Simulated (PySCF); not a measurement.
# C6H12N2Si: what the fields show

```yaml
atoms:
  - { symbol: C, position_ang: [-1.6496, 0.7872, -1.6183] }
  - { symbol: N, position_ang: [-1.3534, 0.3661, -0.2696] }
  - { symbol: C, position_ang: [-2.5447, 0.2193, 0.5324] }
  - { symbol: Si, position_ang: [0.0139, -0.6268, 0.0374] }
  - { symbol: C, position_ang: [1.6778, 0.2038, -0.3793] }
  - { symbol: C, position_ang: [2.1356, 0.0269, 1.0896] }
  - { symbol: C, position_ang: [3.0801, -1.0454, 1.1997] }
  - { symbol: N, position_ang: [3.8178, -1.9172, 1.2776] }
  - { symbol: C, position_ang: [0.7922, -0.3591, 1.7564] }
  - { symbol: H, position_ang: [-0.7227, 0.9283, -2.1673] }
  - { symbol: H, position_ang: [-2.1970, 1.7322, -1.5939] }
  - { symbol: H, position_ang: [-2.2615, 0.0503, -2.1506] }
  - { symbol: H, position_ang: [-3.2119, -0.5530, 0.1333] }
  - { symbol: H, position_ang: [-3.0906, 1.1655, 0.5537] }
  - { symbol: H, position_ang: [-2.2683, -0.0531, 1.5472] }
  - { symbol: H, position_ang: [-0.0459, -2.0430, -0.3610] }
  - { symbol: H, position_ang: [2.3306, -0.2969, -1.0899] }
  - { symbol: H, position_ang: [1.6303, 1.2556, -0.6517] }
  - { symbol: H, position_ang: [2.5897, 0.9261, 1.5154] }
  - { symbol: H, position_ang: [0.8783, -1.2186, 2.4164] }
  - { symbol: H, position_ang: [0.3903, 0.4686, 2.3361] }
```

Geometry: GFN2-xTB.

All numbers below come from PBE0/pcSseg-1, SCF density, gas phase, non-relativistic in PySCF.

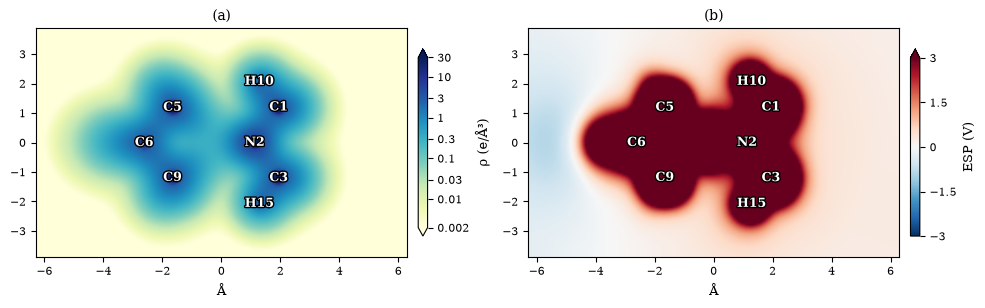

Figure 1. (a) total electron density; (b) electrostatic potential on the plane of atoms N2, C3 and H15.

**Interpret the plot.**

- Atoms in the plane: C, N and H.
- C–H (1.09 Å): ρ at the midpoint is about 2 e/Å³.
- C–C (1.55 Å): the density is about 1.6 e/Å³ at the midpoint.
- In this plane, outside the dense part of the molecule, the potential is most negative (−0.9 V) near N8, which lies off the plane.

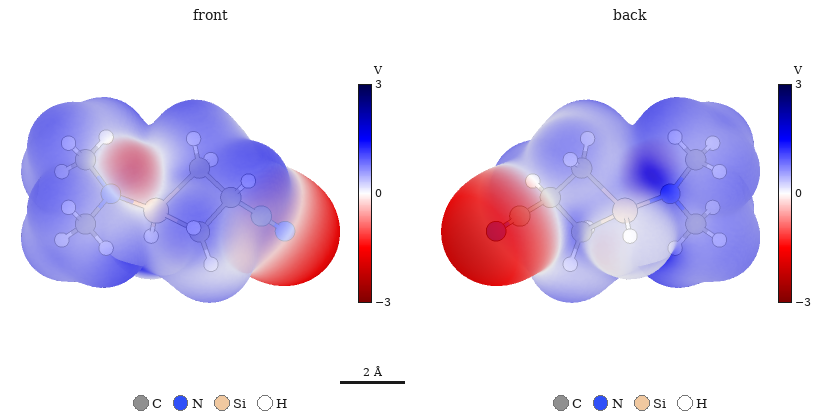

Figure 2. The molecular electrostatic potential painted on the density surface at 0.002 e/bohr³, seen from the front and from behind; the colour scale runs from red (negative) to blue (positive).

**Describe the electrostatic potential map.**

The most negative region (about −2.0 V, or −46 kcal/mol for a unit charge) lies over N8, the most positive (about +1.4 V, or +32 kcal/mol for a unit charge) over Si4. N8 is a likely acceptor of a hydrogen bond.

**What dipole moment does the calculation give?**

Its dipole moment is 5.32 D.

Run time: the PBE0/pcSseg-1 NMR shielding run behind this (21 atoms in its input) took 1.7 min of wall time on one thread of Arm Neoverse N1, with a peak memory of 0.91 GiB. The host was shared with other jobs.
